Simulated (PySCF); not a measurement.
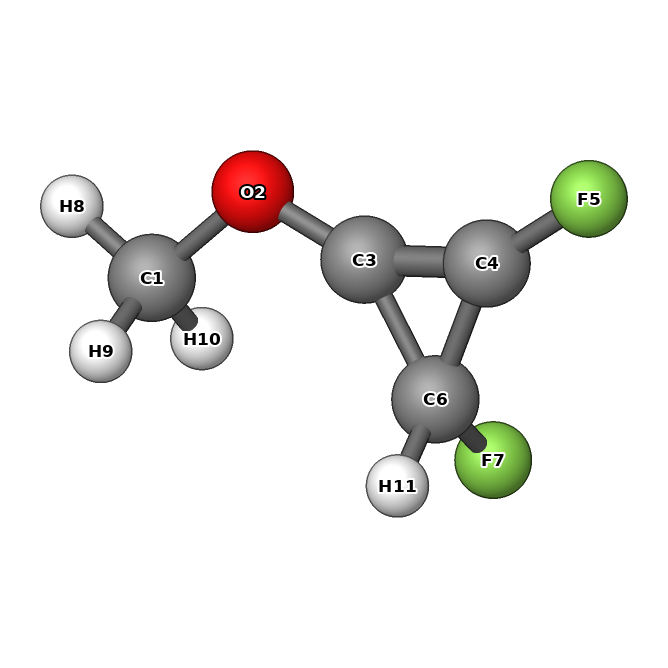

The thickness of each stick grows with its Mayer bond order. The computed structure is the end point of a PBE0-D3(BJ)/def2-SVP optimisation. No frequency run is at hand to confirm it as a minimum. Computed with PBE0/pcSseg-1 (PySCF 2.14.0).

**Which bond has the highest Mayer bond order?**

C3–C4, 1.66, at a length of 1.304 Å.

List the Mayer bond orders of C1–O2, C1–H8, C1–H9, C1–H10, O2–C3, C3–C4, C3–C6, C4–F5, C4–C6, C6–F7, C6–H11.

| bond | Mayer order | length (Å) |
| --- | --- | --- |
| C1–O2 | 0.88 | 1.419 |
| C1–H8 | 0.97 | 1.096 |
| C1–H9 | 0.96 | 1.101 |
| C1–H10 | 0.96 | 1.102 |
| O2–C3 | 1.06 | 1.315 |
| C3–C4 | 1.66 | 1.304 |
| C3–C6 | 0.90 | 1.486 |
| C4–F5 | 1.02 | 1.307 |
| C4–C6 | 1.02 | 1.455 |
| C6–F7 | 0.89 | 1.382 |
| C6–H11 | 0.94 | 1.103 |

Time and hardware: the PBE0/pcSseg-1 NMR shielding run behind this (11 atoms in its input) took 11 s (wall time) on one thread (processor not recorded).
